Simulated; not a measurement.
**FH5W: reaction (reductive elimination)**

How high is the barrier for the reaction (reductive elimination)? Relax the two ends, then run a nudged elastic band between them. Meant to form: F2–H3; to break: W1–F2, W1–H3. The start is a guess near the saddle point, from which both ends are pulled out.

Program: an electronic-structure code. Level of theory: RKS PBE0/def2-SVP. These are calculated values, not measurements.

1 further run of the same task is left out (it didn't finish).

### 1 Starting point

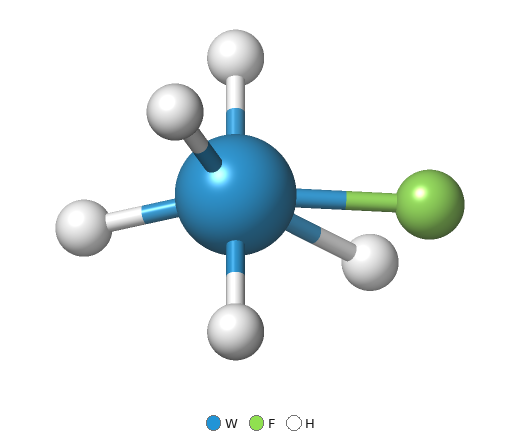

Start, viewed from a chosen angle; tungsten blue, fluorine green, hydrogen white.

Coordinates:

```xyz
7

W     0.0000    0.0000    0.0000
F     0.9293    0.0000    1.8273
H     1.7303    0.0000    0.8322
H     0.0000    1.7200    0.0000
H    -1.7200    0.0000    0.0000
H     0.0000   -1.7200    0.0000
H     0.0000    0.0000   -1.7200
```

### 2 A restrained relaxation towards end A

Springs on the bonds that form and break draw the guess towards this end; the thresholds are loose.

Input file input.yaml:

```yaml
crystal:
  periodic: [false, false, false]
  atoms:
    - { symbol: W, position_ang: [0.0, 0.0, 0.0] }
    - { symbol: F, position_ang: [0.9293, 0.0, 1.8273] }
    - { symbol: H, position_ang: [1.7303, 0.0, 0.8322] }
    - { symbol: H, position_ang: [0.0, 1.72, 0.0] }
    - { symbol: H, position_ang: [-1.72, 0.0, 0.0] }
    - { symbol: H, position_ang: [0.0, -1.72, 0.0] }
    - { symbol: H, position_ang: [0.0, 0.0, -1.72] }
basis:
  gaussian: { orbitals: def2-SVP }
hamiltonian:
  xc: pbe0
relax:
  f_tol: 0.15
  max_steps: 25
  restrain:
    - { distance: [1, 2], at: 2.12, k: 30.0 }
    - { distance: [0, 1], at: 1.85, k: 30.0 }
    - { distance: [0, 2], at: 1.72, k: 30.0 }
```

Command:

```
dft run input.yaml --threads 1 --pin off --max-ram 2048MiB --backend cpu --events-out ev --progress --plain --runs-dir out
```

The log of the run:

```text
Warning: RAYON_NUM_THREADS=1 ignored (pool sized by the plan → 1); use --threads N
The last accepted step is kept in <dir> (removed where the run ends without a failure and the disk answers)
Engine: dft, aarch64-unknown-linux-gnu
Functional definition: PBE0
  parameter a = 0.25
  parameter kappa = 0.804
  parameter beta = 0.06672455060314922
  exchange = (1 - a)*pbe_x(kappa = kappa, mu = beta*pi^2/3) + a*exact_x
  correlation = pbe_c(beta = beta)
773 factors; integrals over basis functions are off by at most 3.0e-4 eV
mean field evaluation 1: about -4607.8987 eV, gradient 2.4e1 eV
mean field evaluation 2: about -4594.5294 eV, gradient 5.5e1 eV
mean field evaluation 4: about -4609.5260 eV, gradient 6.2e0 eV
mean field evaluation 8: about -4609.6866 eV, gradient 3.1e-1 eV
mean field evaluation 16: about -4609.6880 eV, gradient 3.2e-3 eV
mean field evaluation 32: about -4609.6880 eV, gradient 5.5e-3 eV
mean field evaluation 64: about -4609.7023 eV, gradient 3.5e0 eV
mean field evaluation 96: about -4609.9480 eV, gradient 1.6e0 eV
mean field -4609.97557011 eV, -169.4134774479 hartree, gradient 1.7e-5 eV, S^2 0.000000; 12 other end points of the search recorded, 0 dependent functions left out
the calculation of the forces begins
reference -4609.97561471 eV, -169.4134790868 hartree; 14, 14 occupied and 57, 57 virtual orbitals, 773 factors
WARN: the results are in doubt because the forces break the atoms' symmetry
relax step   1: F+E_penalty+E_count = -4609.97557011 eV  Δ(F+E_penalty+E_count) = +0.000e0 eV  max|allowed force component| = 2.955e0 eV/Å  E_restraint = 11.84921626 eV  max|allowed force component, restraints' pulls added| = 2.095e1 eV/Å  Δτ_max = 0.0000 Å  (406 SCF iters, accepted)
  distance F 1 - H 2 = 1.2774 Å
  distance W 0 - F 1 = 2.0500 Å
  distance W 0 - H 2 = 1.9200 Å
these checks for a lower state are left out or cut short: starts, cluster_reference, orbital_swaps, neighbouring_geometries, increment
773 factors; integrals over basis functions are off by at most 4.4e-4 eV
mean field -4611.32774506 eV, -169.4631689607 hartree, gradient 2.2e-5 eV, S^2 0.000000; 0 other end points of the search recorded, 0 dependent functions left out
the calculation of the forces begins
reference -4611.32779103 eV, -169.4631706503 hartree; 14, 14 occupied and 57, 57 virtual orbitals, 773 factors
relax step   2: F+E_penalty+E_count = -4611.32774506 eV  Δ(F+E_penalty+E_count) = -1.352e0 eV  max|allowed force component| = 5.684e0 eV/Å  E_restraint = 4.42220507 eV  max|allowed force component, restraints' pulls added| = 1.534e1 eV/Å  Δτ_max = 0.1966 Å  (51 SCF iters, accepted)
  distance F 1 - H 2 = 1.6040 Å
  distance W 0 - F 1 = 1.9592 Å
  distance W 0 - H 2 = 1.8488 Å
these checks for a lower state are left out or cut short: starts, cluster_reference, orbital_swaps, neighbouring_geometries, increment
773 factors; integrals over basis functions are off by at most 5.5e-4 eV
mean field -4612.99233904 eV, -169.5243416611 hartree, gradient 1.6e-5 eV, S^2 0.000000; 0 other end points of the search recorded, 0 dependent functions left out
the calculation of the forces begins
reference -4612.99238588 eV, -169.5243433825 hartree; 14, 14 occupied and 57, 57 virtual orbitals, 773 factors
relax step   3: F+E_penalty+E_count = -4612.99233904 eV  Δ(F+E_penalty+E_count) = -1.665e0 eV  max|allowed force component| = 2.736e0 eV/Å  E_restraint = 0.62828885 eV  max|allowed force component, restraints' pulls added| = 6.635e0 eV/Å  Δτ_max = 0.1947 Å  (45 SCF iters, accepted)
  distance F 1 - H 2 = 1.9335 Å
  distance W 0 - F 1 = 1.8526 Å
  distance W 0 - H 2 = 1.8043 Å
these checks for a lower state are left out or cut short: starts, cluster_reference, orbital_swaps, neighbouring_geometries, increment
773 factors; integrals over basis functions are off by at most 6.1e-4 eV
mean field -4614.51207545 eV, -169.5801909440 hartree, gradient 6.4e-5 eV, S^2 0.000000; 0 other end points of the search recorded, 0 dependent functions left out
the calculation of the forces begins
reference -4614.51212115 eV, -169.5801926234 hartree; 14, 14 occupied and 57, 57 virtual orbitals, 773 factors
relax step   4: F+E_penalty+E_count = -4614.51207545 eV  Δ(F+E_penalty+E_count) = -1.520e0 eV  max|allowed force component| = 1.792e0 eV/Å  E_restraint = 0.06407657 eV  max|allowed force component, restraints' pulls added| = 2.896e0 eV/Å  Δτ_max = 0.1941 Å  (35 SCF iters, accepted)
  distance F 1 - H 2 = 2.1232 Å
  distance W 0 - F 1 = 1.8362 Å
  distance W 0 - H 2 = 1.7838 Å
these checks for a lower state are left out or cut short: starts, cluster_reference, orbital_swaps, neighbouring_geometries, increment
773 factors; integrals over basis functions are off by at most 5.4e-4 eV
mean field evaluation 128: about -4615.7508 eV, gradient 1.2e0 eV
mean field -4615.78109432 eV, -169.6268265276 hartree, gradient 1.6e-5 eV, S^2 0.000000; 0 other end points of the search recorded, 0 dependent functions left out
the calculation of the forces begins
reference -4615.78113787 eV, -169.6268281279 hartree; 14, 14 occupied and 57, 57 virtual orbitals, 773 factors
relax step   5: F+E_penalty+E_count = -4615.78109432 eV  Δ(F+E_penalty+E_count) = -1.269e0 eV  max|allowed force component| = 1.495e0 eV/Å  E_restraint = 0.02749082 eV  max|allowed force component, restraints' pulls added| = 2.248e0 eV/Å  Δτ_max = 0.1947 Å  (37 SCF iters, accepted)
  distance F 1 - H 2 = 2.1567 Å
  distance W 0 - F 1 = 1.8547 Å
  distance W 0 - H 2 = 1.7416 Å
these checks for a lower state are left out or cut short: starts, cluster_reference, orbital_swaps, neighbouring_geometries, increment
773 factors; integrals over basis functions are off by at most 5.6e-4 eV
mean field -4616.67914756 eV, -169.6598293754 hartree, gradient 8.5e-5 eV, S^2 0.000000; 0 other end points of the search recorded, 0 dependent functions left out
the calculation of the forces begins
reference -4616.67918904 eV, -169.6598308998 hartree; 14, 14 occupied and 57, 57 virtual orbitals, 773 factors
relax step   6: F+E_penalty+E_count = -4616.67914756 eV  Δ(F+E_penalty+E_count) = -8.981e-1 eV  max|allowed force component| = 1.053e0 eV/Å  E_restraint = 0.02872574 eV  max|allowed force component, restraints' pulls added| = 1.238e0 eV/Å  Δτ_max = 0.1949 Å  (32 SCF iters, accepted)
  distance F 1 - H 2 = 2.1583 Å
  distance W 0 - F 1 = 1.8692 Å
  distance W 0 - H 2 = 1.7111 Å
these checks for a lower state are left out or cut short: starts, cluster_reference, orbital_swaps, neighbouring_geometries, increment
773 factors; integrals over basis functions are off by at most 7.2e-4 eV
mean field -4617.02141068 eV, -169.6724073131 hartree, gradient 2.7e-5 eV, S^2 0.000000; 0 other end points of the search recorded, 0 dependent functions left out
the calculation of the forces begins
reference -4617.02145116 eV, -169.6724088005 hartree; 14, 14 occupied and 57, 57 virtual orbitals, 773 factors
relax step   7: F+E_penalty+E_count = -4617.02141068 eV  Δ(F+E_penalty+E_count) = -3.423e-1 eV  max|allowed force component| = 8.299e-1 eV/Å  E_restraint = 0.02078029 eV  max|allowed force component, restraints' pulls added| = 3.974e-1 eV/Å  Δτ_max = 0.1944 Å  (30 SCF iters, accepted)
  distance F 1 - H 2 = 2.1432 Å
  distance W 0 - F 1 = 1.8583 Å
  distance W 0 - H 2 = 1.6921 Å
these checks for a lower state are left out or cut short: starts, cluster_reference, orbital_swaps, neighbouring_geometries, increment
773 factors; integrals over basis functions are off by at most 5.9e-4 eV
mean field -4617.24656750 eV, -169.6806816734 hartree, gradient 2.6e-5 eV, S^2 0.000000; 0 other end points of the search recorded, 0 dependent functions left out
the calculation of the forces begins
reference -4617.24660807 eV, -169.6806831645 hartree; 14, 14 occupied and 57, 57 virtual orbitals, 773 factors
relax step   8: F+E_penalty+E_count = -4617.24656750 eV  Δ(F+E_penalty+E_count) = -2.252e-1 eV  max|allowed force component| = 1.004e0 eV/Å  E_restraint = 0.02483158 eV  max|allowed force component, restraints' pulls added| = 5.012e-1 eV/Å  Δτ_max = 0.2000 Å  (30 SCF iters, accepted)
  distance F 1 - H 2 = 2.1444 Å
  distance W 0 - F 1 = 1.8560 Å
  distance W 0 - H 2 = 1.6880 Å
these checks for a lower state are left out or cut short: starts, cluster_reference, orbital_swaps, neighbouring_geometries, increment
773 factors; integrals over basis functions are off by at most 5.8e-4 eV
mean field -4617.30115210 eV, -169.6826876205 hartree, gradient 2.6e-5 eV, S^2 0.000000; 0 other end points of the search recorded, 0 dependent functions left out
the calculation of the forces begins
reference -4617.30119305 eV, -169.6826891254 hartree; 14, 14 occupied and 57, 57 virtual orbitals, 773 factors
relax step   9: F+E_penalty+E_count = -4617.30115210 eV  Δ(F+E_penalty+E_count) = -5.458e-2 eV  max|allowed force component| = 6.814e-1 eV/Å  E_restraint = 0.02509350 eV  max|allowed force component, restraints' pulls added| = 1.299e-1 eV/Å  Δτ_max = 0.1350 Å  (30 SCF iters, accepted)
  distance F 1 - H 2 = 2.1435 Å
  distance W 0 - F 1 = 1.8518 Å
  distance W 0 - H 2 = 1.6866 Å
773 factors; integrals over basis functions are off by at most 5.8e-4 eV
mean field evaluation 160: about -4617.3007 eV, gradient 2.7e-2 eV
mean field -4617.30115210 eV, -169.6826876205 hartree, gradient 2.6e-5 eV, S^2 0.000000; 1 other end points of the search recorded, 0 dependent functions left out
the calculation of the forces begins
reference -4617.30119305 eV, -169.6826891254 hartree; 14, 14 occupied and 57, 57 virtual orbitals, 773 factors
Total energy: -4617.30119305 eV, -169.6826891254 hartree
Atom 0 at    -0.051489     0.210386     0.368296 Å, force     0.681442    -0.578110    -0.044522 eV/Å
Atom 1 at     0.728353     0.306545     2.045125 Å, force    -0.141136     0.333903     0.553296 eV/Å
Atom 2 at     1.351976    -0.719736     0.269586 Å, force    -0.588817     0.282315    -0.562962 eV/Å
Atom 3 at    -0.137156     1.696860    -0.449116 Å, force     0.045412     0.020798     0.020273 eV/Å
Atom 4 at    -1.523254    -0.628493     0.407354 Å, force    -0.067282     0.051887    -0.016929 eV/Å
Atom 5 at    -0.163636    -1.145841    -0.593084 Å, force     0.074110    -0.073379    -0.012720 eV/Å
Atom 6 at     0.734805     0.280279    -1.108661 Å, force    -0.003728    -0.037414     0.063564 eV/Å
Dipole moment:    -0.260949     0.165836     0.007896 e Å
```

Wall time 38 s (1 thread of Arm Neoverse V1, shared host); peak memory 0.12 GiB.

Step by step:

| step | energy from step 1 (eV) | largest force component (eV/Å) |
| --- | --- | --- |
| 1 | 0.0000 | 2.9547 |
| 2 | -1.3522 | 5.6840 |
| 3 | -3.0168 | 2.7355 |
| 4 | -4.5365 | 1.7920 |
| 5 | -5.8055 | 1.4946 |
| 6 | -6.7036 | 1.0532 |
| 7 | -7.0458 | 0.8299 |
| 8 | -7.2710 | 1.0036 |
| 9 | -7.3256 | 0.6814 |

Step 1 is the start. Energies and forces in the table leave out the springs, which the log lists apart; the run stops on the force with the springs' pull added.

After: Bond lengths: W1–F2 1.852 Å, W1–H3 1.687 Å, W1–H4 1.699 Å, W1–H5 1.695 Å, W1–H6 1.666 Å, W1–H7 1.675 Å. Angles (14 of 15 angles, heavy atoms first): F2–W1–H3 74.4°, F2–W1–H4 114.3°, F2–W1–H5 111.8°, F2–W1–H6 126.4°, F2–W1–H7 126.8°, H3–W1–H4 119.8°, H3–W1–H5 116.8°, H3–W1–H6 64.7°, H3–W1–H7 65.2°, H4–W1–H5 113.6°, H4–W1–H6 115.5°, H4–W1–H7 64.1°, H5–W1–H6 63.4°, H5–W1–H7 116.7°.

### 3 Relaxing end A

It starts where the restrained run ended.

Input file input.yaml:

```yaml
crystal:
  periodic: [false, false, false]
  atoms:
    - { symbol: W, position_ang: [-0.051489, 0.210386, 0.368296] }
    - { symbol: F, position_ang: [0.728353, 0.306545, 2.045125] }
    - { symbol: H, position_ang: [1.351976, -0.719736, 0.269586] }
    - { symbol: H, position_ang: [-0.137156, 1.69686, -0.449116] }
    - { symbol: H, position_ang: [-1.523254, -0.628493, 0.407354] }
    - { symbol: H, position_ang: [-0.163636, -1.145841, -0.593084] }
    - { symbol: H, position_ang: [0.734805, 0.280279, -1.108661] }
basis:
  gaussian: { orbitals: def2-SVP }
hamiltonian:
  xc: pbe0
relax:
  f_tol: 0.03
  max_steps: 50
```

Command:

```
dft run input.yaml --threads 1 --pin off --max-ram 2048MiB --backend cpu --events-out ev --progress --plain --runs-dir out
```

The log of the run:

```text
Warning: RAYON_NUM_THREADS=1 ignored (pool sized by the plan → 1); use --threads N
[... 8 set-up lines as earlier in the session ...]
771 factors; integrals over basis functions are off by at most 3.9e-4 eV
mean field evaluation 1: about -4615.6737 eV, gradient 3.0e1 eV
mean field evaluation 2: about -4611.9226 eV, gradient 5.6e1 eV
mean field evaluation 4: about -4617.2915 eV, gradient 1.9e0 eV
mean field evaluation 8: about -4617.3011 eV, gradient 7.6e-2 eV
mean field -4617.30116075 eV, -169.6826879383 hartree, gradient 4.5e-5 eV, S^2 0.000000; 0 other end points of the search recorded, 0 dependent functions left out
the calculation of the forces begins
reference -4617.30120155 eV, -169.6826894377 hartree; 14, 14 occupied and 57, 57 virtual orbitals, 771 factors
relax step   1: F+E_penalty+E_count = -4617.30116075 eV  Δ(F+E_penalty+E_count) = +0.000e0 eV  max|allowed force component| = 6.815e-1 eV/Å  Δτ_max = 0.0000 Å  (25 SCF iters, accepted)
these checks for a lower state are left out or cut short: starts, cluster_reference, orbital_swaps, neighbouring_geometries, increment
771 factors; integrals over basis functions are off by at most 9.5e-4 eV
mean field evaluation 16: about -4617.1987 eV, gradient 3.4e1 eV
mean field -4617.37646383 eV, -169.6854552755 hartree, gradient 3.0e-5 eV, S^2 0.000000; 0 other end points of the search recorded, 0 dependent functions left out
the calculation of the forces begins
reference -4617.37650477 eV, -169.6854567800 hartree; 14, 14 occupied and 57, 57 virtual orbitals, 771 factors
relax step   2: F+E_penalty+E_count = -4617.37646383 eV  Δ(F+E_penalty+E_count) = -7.530e-2 eV  max|allowed force component| = 3.121e-1 eV/Å  Δτ_max = 0.1960 Å  (30 SCF iters, accepted)
these checks for a lower state are left out or cut short: starts, cluster_reference, orbital_swaps, neighbouring_geometries, increment
771 factors; integrals over basis functions are off by at most 8.8e-4 eV
mean field -4617.38561521 eV, -169.6857915827 hartree, gradient 1.4e-5 eV, S^2 0.000000; 0 other end points of the search recorded, 0 dependent functions left out
the calculation of the forces begins
reference -4617.38565617 eV, -169.6857930877 hartree; 14, 14 occupied and 57, 57 virtual orbitals, 771 factors
relax step   3: F+E_penalty+E_count = -4617.38561521 eV  Δ(F+E_penalty+E_count) = -9.151e-3 eV  max|allowed force component| = 2.346e-1 eV/Å  Δτ_max = 0.0887 Å  (29 SCF iters, accepted)
these checks for a lower state are left out or cut short: starts, cluster_reference, orbital_swaps, neighbouring_geometries, increment
771 factors; integrals over basis functions are off by at most 8.2e-4 eV
mean field evaluation 32: about -4617.3976 eV, gradient 6.3e-5 eV
mean field -4617.39758458 eV, -169.6862314487 hartree, gradient 6.8e-5 eV, S^2 0.000000; 0 other end points of the search recorded, 0 dependent functions left out
the calculation of the forces begins
reference -4617.39762561 eV, -169.6862329565 hartree; 14, 14 occupied and 57, 57 virtual orbitals, 771 factors
relax step   4: F+E_penalty+E_count = -4617.39758458 eV  Δ(F+E_penalty+E_count) = -1.197e-2 eV  max|allowed force component| = 5.506e-2 eV/Å  Δτ_max = 0.0347 Å  (26 SCF iters, accepted)
these checks for a lower state are left out or cut short: starts, cluster_reference, orbital_swaps, neighbouring_geometries, increment
771 factors; integrals over basis functions are off by at most 8.0e-4 eV
mean field -4617.39790846 eV, -169.6862433513 hartree, gradient 2.4e-5 eV, S^2 0.000000; 0 other end points of the search recorded, 0 dependent functions left out
the calculation of the forces begins
reference -4617.39794952 eV, -169.6862448601 hartree; 14, 14 occupied and 57, 57 virtual orbitals, 771 factors
relax step   5: F+E_penalty+E_count = -4617.39790846 eV  Δ(F+E_penalty+E_count) = -3.239e-4 eV  max|allowed force component| = 2.530e-2 eV/Å  Δτ_max = 0.0048 Å  (28 SCF iters, accepted)
771 factors; integrals over basis functions are off by at most 8.0e-4 eV
mean field -4617.39790846 eV, -169.6862433513 hartree, gradient 2.4e-5 eV, S^2 0.000000; 1 other end points of the search recorded, 0 dependent functions left out
the calculation of the forces begins
reference -4617.39794952 eV, -169.6862448601 hartree; 14, 14 occupied and 57, 57 virtual orbitals, 771 factors
Total energy: -4617.39794952 eV, -169.6862448601 hartree
Atom 0 at    -0.018537     0.183923     0.386340 Å, force     0.013399     0.000134     0.025305 eV/Å
Atom 1 at     0.691336     0.361009     2.099666 Å, force    -0.011754     0.002897    -0.019733 eV/Å
Atom 2 at     1.316128    -0.736404     0.096100 Å, force    -0.003347     0.001451    -0.003950 eV/Å
Atom 3 at    -0.161864     1.666727    -0.425447 Å, force    -0.000982     0.000700     0.005269 eV/Å
Atom 4 at    -1.534111    -0.577853     0.378518 Å, force    -0.002914     0.002370     0.001555 eV/Å
Atom 5 at    -0.146082    -1.216148    -0.523244 Å, force    -0.001483    -0.011309    -0.002040 eV/Å
Atom 6 at     0.792729     0.318745    -1.072433 Å, force     0.007080     0.003757    -0.006404 eV/Å
Dipole moment:    -0.188227     0.115099    -0.000995 e Å
```

Wall time 15 s (1 thread of Arm Neoverse V1, shared host); peak memory 0.12 GiB.

Relaxation path:

| step | energy from step 1 (eV) | largest force component (eV/Å) |
| --- | --- | --- |
| 1 | 0.0000 | 0.6815 |
| 2 | -0.0753 | 0.3121 |
| 3 | -0.0845 | 0.2346 |
| 4 | -0.0964 | 0.0551 |
| 5 | -0.0967 | 0.0253 |

Step 1 is the start.

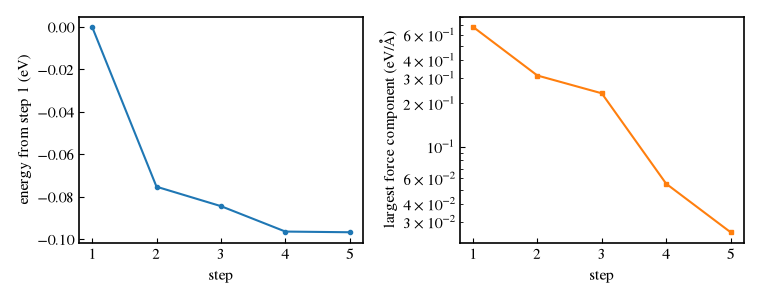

Energy and largest force along the relaxation.

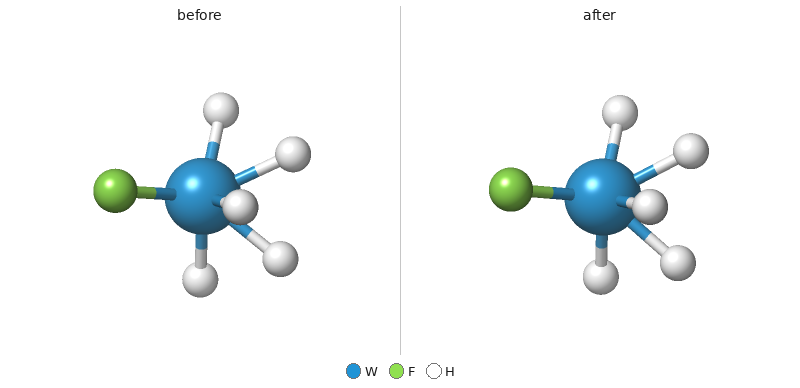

The structure before (left) and after (right), drawn at the same scale.

After: Bond lengths: W1–F2 1.863 Å, W1–H3 1.647 Å, W1–H4 1.697 Å, W1–H5 1.696 Å, W1–H6 1.674 Å, W1–H7 1.675 Å. Angles (14 of 15 angles, heavy atoms first): F2–W1–H3 84.6°, F2–W1–H4 112.9°, F2–W1–H5 112.8°, F2–W1–H6 127.5°, F2–W1–H7 127.5°, H3–W1–H4 118.2°, H3–W1–H5 118.2°, H3–W1–H6 59.9°, H3–W1–H7 59.9°, H4–W1–H5 108.4°, H4–W1–H6 117.7°, H4–W1–H7 63.5°, H5–W1–H6 63.5°, H5–W1–H7 117.7°.

(Continued in part 2 of 4.)
